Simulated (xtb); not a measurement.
## Calculation of the molecule and its ions, with input and output: Si$_{3}$PH$_{7}$ClF

The run: calculation of the molecule and its ions of Si$_{3}$PH$_{7}$ClF, SMILES F[SiH2]P([SiH3])[SiH2]Cl. Method and program: GFN1-xTB (xtb 6.7.1).

The geometry was optimised with GFN1-xTB.

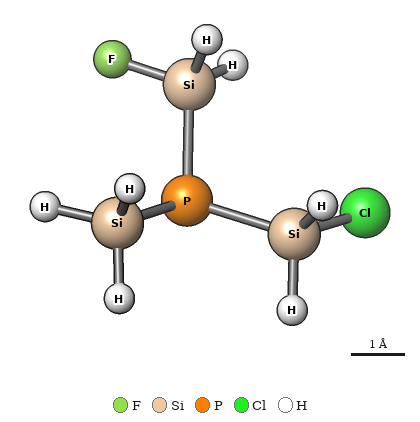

Fig. 1: The structure (ball-and-stick view, seen at a tilt). Bond lengths as drawn: Cl–Si 2.01 Å, F–Si 1.59 Å, H–Si 1.45 to 1.46 Å and P–Si 2.21 to 2.23 Å.

Input (input.xyz):
```
13

F     -0.154492    -2.935929     1.087952
Si     0.588120    -1.533975     1.210382
P     -0.763425     0.027251     0.398387
Si    -1.001988    -0.402783    -1.754075
Si     0.324978     1.967690     0.514347
Cl     0.697269     2.461195     2.428013
H      0.769383    -1.343275     2.638552
H      1.880624    -1.788387     0.597783
H     -1.775784     0.669987    -2.368713
H      0.177766    -0.571063    -2.597450
H     -1.783079    -1.622446    -1.912058
H     -0.551110     2.987909    -0.045957
H      1.591757     2.083826    -0.197165
```

Hardware: 1 thread of Intel Xeon @ 2.70GHz, 189 GiB of memory available, shared host.

Run as:
```bash
xtb input.xyz --vipea --gfn 1 --chrg 0 --uhf 0 --acc 1 --parallel 1 > run.log
```

What the program printed:
```
* xtb version 6.7.1
   ID    Z sym.   atoms
    1    9 F      1
    2   14 Si     2, 4, 5
    3   15 P      3
    4   17 Cl     6
    5    1 H      7-13

           -------------------------------------------------
          |                Calculation Setup                |
           -------------------------------------------------

          program call               : xtb input.xyz --vipea --gfn 1 --chrg 0 --uhf 0 --acc 1 --parallel 1
          coordinate file            : input.xyz
          omp threads                :                     1

           -------------------------------------------------
          |                 G F N 1 - x T B                 |
           -------------------------------------------------

      * Hamiltonian:
        H0-scaling (s, p, d)           1.850000    2.250000    2.000000
        zeta-weighting                 0.000000
      * Dispersion:
        s8                             2.400000
        a1                             0.630000
        a2                             5.000000
        s9                             0.000000
      * Repulsion:
        kExp                           1.500000
        rExp                           1.000000
      * Coulomb:
        alpha                          2.000000
        third order                    atomic
        anisotropic                    false
      * Halogen bond correction:
        rad-scale                      1.300000
        damping                        0.440000

          ...................................................
          :                      SETUP                      :
          :.................................................:
          :  # basis functions                  68          :
          :  # atomic orbitals                  63          :
          :  # shells                           31          :
          :  # electrons                        38          :
          :  # halogen bonds                     1          :
          :  max. iterations                   250          :
          :  Hamiltonian                  GFN1-xTB          :
          :  restarted?                      false          :
          :  GBSA solvation                  false          :
          :  PC potential                    false          :
          :  electronic temp.          300.0000000     K    :
          :  accuracy                    1.0000000          :
          :  -> integral cutoff          0.2500000E+02      :
          :  -> integral neglect         0.1000000E-07      :
          :  -> SCF convergence          0.1000000E-05 Eh   :
          :  -> wf. convergence          0.2000000E-04 e    :
          :  Broyden damping             0.4000000          :
          :  net charge                          0          :
          :  unpaired electrons                  0          :
          ...................................................

 iter      E             dE          RMSdq      gap      omega  full diag
   1    -21.6428195 -0.216428E+02  0.599E+00    4.66       0.0  T
   2    -21.6504554 -0.763597E-02  0.378E+00    5.49       1.0  T
   3    -21.3817886  0.268667E+00  0.305E+00    3.84       1.0  T
   4    -21.7007156 -0.318927E+00  0.385E-01    4.84       1.0  T
   5    -21.7022538 -0.153816E-02  0.100E-01    4.96       1.0  T
   6    -21.7024025 -0.148693E-03  0.326E-02    4.95       1.0  T
   7    -21.7024212 -0.186858E-04  0.125E-02    4.94       2.2  T
   8    -21.7024238 -0.260364E-05  0.369E-03    4.94       7.5  T
   9    -21.7024240 -0.185291E-06  0.116E-03    4.94      23.9  T
  10    -21.7024240 -0.238717E-07  0.240E-04    4.94     115.7  T
  11    -21.7024240  0.216488E-09  0.138E-04    4.94     201.3  T
  12    -21.7024240 -0.485471E-09  0.154E-05    4.94    1796.2  T

   *** convergence criteria satisfied after 12 iterations ***

         #    Occupation            Energy/Eh            Energy/eV
      -------------------------------------------------------------
         1        2.0000           -0.9256623             -25.1886
       ...           ...                  ...                  ...
        13        2.0000           -0.4692519             -12.7690
        14        2.0000           -0.4674440             -12.7198
        15        2.0000           -0.4635763             -12.6146
        16        2.0000           -0.4592007             -12.4955
        17        2.0000           -0.4299118             -11.6985
        18        2.0000           -0.4293653             -11.6836
        19        2.0000           -0.4034776             -10.9792 (HOMO)
        20                         -0.2219768              -6.0403 (LUMO)
        21                         -0.2166084              -5.8942
        22                         -0.2061325              -5.6092
        23                         -0.1966858              -5.3521
        24                         -0.1889403              -5.1413
       ...                                ...                  ...
        63                          1.7218923              46.8551
      -------------------------------------------------------------
                  HL-Gap            0.1815007 Eh            4.9389 eV
             Fermi-level           -0.3127272 Eh           -8.5097 eV

 SCC (total)                   0 d,  0 h,  0 min,  0.035 sec
 SCC setup                      ...        0 min,  0.000 sec (  0.510%)
 Dispersion                     ...        0 min,  0.000 sec (  0.193%)
 classical contributions        ...        0 min,  0.000 sec (  0.095%)
 integral evaluation            ...        0 min,  0.008 sec ( 22.689%)
 iterations                     ...        0 min,  0.009 sec ( 24.852%)
 molecular gradient             ...        0 min,  0.018 sec ( 50.202%)
 printout                       ...        0 min,  0.000 sec (  1.412%)

         :::::::::::::::::::::::::::::::::::::::::::::::::::::
         ::                     SUMMARY                     ::
         :::::::::::::::::::::::::::::::::::::::::::::::::::::
         :: total energy             -21.584762413070 Eh    ::
         :: gradient norm              0.000104729788 Eh/a0 ::
         :: HOMO-LUMO gap              4.938886580204 eV    ::
         ::.................................................::
         :: SCC energy               -21.702423983266 Eh    ::
         :: -> electrostatic           0.016361374358 Eh    ::
         :: repulsion energy           0.124819811283 Eh    ::
         :: dispersion energy         -0.007158241087 Eh    ::
         :: halogen bond corr.         0.000000000000 Eh    ::
         :: add. restraining           0.000000000000 Eh    ::
         :: total charge              -0.000000000000 e     ::
         :::::::::::::::::::::::::::::::::::::::::::::::::::::

           -------------------------------------------------
          |        vertical delta SCC IP calculation        |
           -------------------------------------------------

 iter      E             dE          RMSdq      gap      omega  full diag
   1    -21.1274654 -0.211275E+02  0.164E+00    4.94       0.0  T
   2    -20.9508034  0.176662E+00  0.298E+00    5.40       1.0  T
   3    -21.1920292 -0.241226E+00  0.898E-01    5.18       1.0  T
   4    -21.2012163 -0.918710E-02  0.602E-01    5.28       1.0  T
   5    -21.2046072 -0.339098E-02  0.246E-01    5.36       1.0  T
   6    -21.2046987 -0.914875E-04  0.619E-02    5.38       1.0  T
   7    -21.2047726 -0.738321E-04  0.162E-02    5.38       1.7  T
   8    -21.2047794 -0.683234E-05  0.484E-03    5.37       5.7  T
   9    -21.2047797 -0.330668E-06  0.259E-03    5.37      10.7  T
  10    -21.2047798 -0.103956E-06  0.103E-03    5.37      26.9  T
  11    -21.2047798 -0.212938E-07  0.216E-04    5.37     128.1  T
  12    -21.2047799 -0.723034E-09  0.990E-05    5.37     280.3  T
  13    -21.2047799 -0.785612E-10  0.588E-05    5.37     471.3  T
     SCC iter.                  ...        0 min,  0.013 sec
     gradient                   ...        0 min,  0.018 sec
------------------------------------------------------------------------
empirical IP shift (eV):    4.8455
delta SCC IP (eV):    8.6961
------------------------------------------------------------------------
           -------------------------------------------------
          |        vertical delta SCC EA calculation        |
           -------------------------------------------------

 iter      E             dE          RMSdq      gap      omega  full diag
   1    -21.6932834 -0.216933E+02  0.205E+00    0.09       0.0  T
   2    -21.6695828  0.237006E-01  0.264E+00    0.21       1.0  T
   3    -21.8378608 -0.168278E+00  0.129E+00    0.16       1.0  T
   4    -21.8341283  0.373243E-02  0.111E+00    0.18       1.0  T
   5    -21.8254947  0.863367E-02  0.979E-01    0.20       1.0  T
   6    -21.8413621 -0.158675E-01  0.337E-01    0.16       1.0  T
   7    -21.8423032 -0.941125E-03  0.930E-02    0.14       1.0  T
   8    -21.8424572 -0.153985E-03  0.402E-02    0.15       1.0  T
   9    -21.8424770 -0.198178E-04  0.160E-02    0.15       1.7  T
  10    -21.8424800 -0.298964E-05  0.375E-03    0.15       7.4  T
  11    -21.8424802 -0.180485E-06  0.766E-04    0.15      36.2  T
  12    -21.8424802 -0.512467E-08  0.322E-04    0.15      86.2  T
  13    -21.8424802 -0.199249E-08  0.113E-04    0.15     244.5  T
  14    -21.8424802 -0.281904E-09  0.395E-05    0.15     702.0  T
     SCC iter.                  ...        0 min,  0.022 sec
     gradient                   ...        0 min,  0.028 sec
------------------------------------------------------------------------
empirical EA shift (eV):    4.8455
delta SCC EA (eV):   -1.0344
------------------------------------------------------------------------
           -------------------------------------------------
          |                Property Printout                |
           -------------------------------------------------

    * Orbital Energies and Occupations

         #    Occupation            Energy/Eh            Energy/eV
      -------------------------------------------------------------
         1        2.0000           -0.7645477             -20.8044
       ...           ...                  ...                  ...
         8        2.0000           -0.3987312             -10.8500
         9        2.0000           -0.3775129             -10.2726
        10        2.0000           -0.3554202              -9.6715
        11        2.0000           -0.3539922              -9.6326
        12        2.0000           -0.3449794              -9.3874
        13        2.0000           -0.3221434              -8.7660
        14        2.0000           -0.3204769              -8.7206
        15        2.0000           -0.3140899              -8.5468
        16        2.0000           -0.3075869              -8.3699
        17        2.0000           -0.2731751              -7.4335
        18        2.0000           -0.2704845              -7.3603
        19        2.0000           -0.2385754              -6.4920
        20        0.9468           -0.0599630              -1.6317 (HOMO)
        21        0.0532           -0.0544937              -1.4829 (LUMO)
        22        0.0000           -0.0456448              -1.2421
        23                         -0.0318885              -0.8677
        24                         -0.0273222              -0.7435
        25                          0.0090186               0.2454
        26                          0.0167353               0.4554
        27                          0.0333654               0.9079
        28                          0.0497130               1.3528
        29                          0.0637040               1.7335
        30                          0.0726400               1.9766
        31                          0.0818807               2.2281
       ...                                ...                  ...
        63                          1.8818019              51.2064
      -------------------------------------------------------------
                  HL-Gap            0.0054692 Eh            0.1488 eV
             Fermi-level           -0.1032488 Eh           -2.8095 eV

  Mulliken/CM5 charges         n(s)   n(p)   n(d)
     1F    -0.26993 -0.24984   1.769  5.501  0.000
     2Si    0.20420  0.00428   1.134  1.810  0.852
     3P    -0.06816 -0.06802   1.707  3.246  0.115
     4Si   -0.02255 -0.28162   1.225  2.144  0.654
     5Si    0.04967 -0.17248   1.139  1.942  0.869
     6Cl   -0.22309 -0.17690   1.888  5.320  0.015
     7H    -0.09558 -0.00586   1.096  0.000  0.000
     8H    -0.09181 -0.00262   1.092  0.000  0.000
     9H    -0.09685 -0.01013   1.097  0.000  0.000
    10H    -0.09374 -0.00780   1.094  0.000  0.000
    11H    -0.09932 -0.01226   1.099  0.000  0.000
    12H    -0.10010 -0.01176   1.100  0.000  0.000
    13H    -0.09275 -0.00499   1.093  0.000  0.000

Wiberg/Mayer (AO) data.
largest (>0.10) Wiberg bond orders for each atom

 ---------------------------------------------------------------------------
     #   Z sym  total        # sym  WBO       # sym  WBO       # sym  WBO
 ---------------------------------------------------------------------------
     1   9 F    1.262 --     2 Si   1.218
     2  14 Si   4.708 --     1 F    1.218     3 P    1.113     7 H    0.936
                             8 H    0.930     5 Si   0.259     4 Si   0.204
     3  15 P    3.567 --     4 Si   1.199     2 Si   1.113     5 Si   1.100
     4  14 Si   4.508 --     3 P    1.199     9 H    0.942    11 H    0.936
                            10 H    0.932     5 Si   0.275     2 Si   0.204
     5  14 Si   4.812 --     6 Cl   1.276     3 P    1.100    13 H    0.935
                            12 H    0.935     4 Si   0.275     2 Si   0.259
     6  17 Cl   1.340 --     5 Si   1.276
     7   1 H    0.989 --     2 Si   0.936
     8   1 H    0.988 --     2 Si   0.930
     9   1 H    0.985 --     4 Si   0.942
    10   1 H    0.984 --     4 Si   0.932
    11   1 H    0.984 --     4 Si   0.936
    12   1 H    0.986 --     5 Si   0.935
    13   1 H    0.989 --     5 Si   0.935
 ---------------------------------------------------------------------------

Topologies differ in total number of bonds
Writing topology from bond orders to xtbtopo.mol

 dipole moment from electron density (au)
     X       Y       Z
   0.2838  -0.4027  -0.5766  total (Debye):    1.928

           -------------------------------------------------
          | TOTAL ENERGY              -21.724818647910 Eh   |
          | GRADIENT NORM               0.079878989117 Eh/α |
          | HOMO-LUMO GAP               0.148825212645 eV   |
           -------------------------------------------------

------------------------------------------------------------------------
------------------------------------------------------------------------
 total:
 *  cpu-time:     0 d,  0 h,  0 min,  0.165 sec
 * ratio c/w:     1.000 speedup
 SCF:
 *  cpu-time:     0 d,  0 h,  0 min,  0.137 sec
 * ratio c/w:     1.000 speedup
```

Standard error:
```
normal termination of xtb
```

Results in brief:

- outcome: converged
- electrons treated: 38
- total energy: −21.584762 hartree
- dispersion energy: −0.007158 hartree
- basis functions: 68
- peak memory: 0.071 GiB

Settings chosen away from the usual ones: method = gfn1-xtb; task = vipea; x = {"accuracy": 1}; geo = {"prev": "A"}.
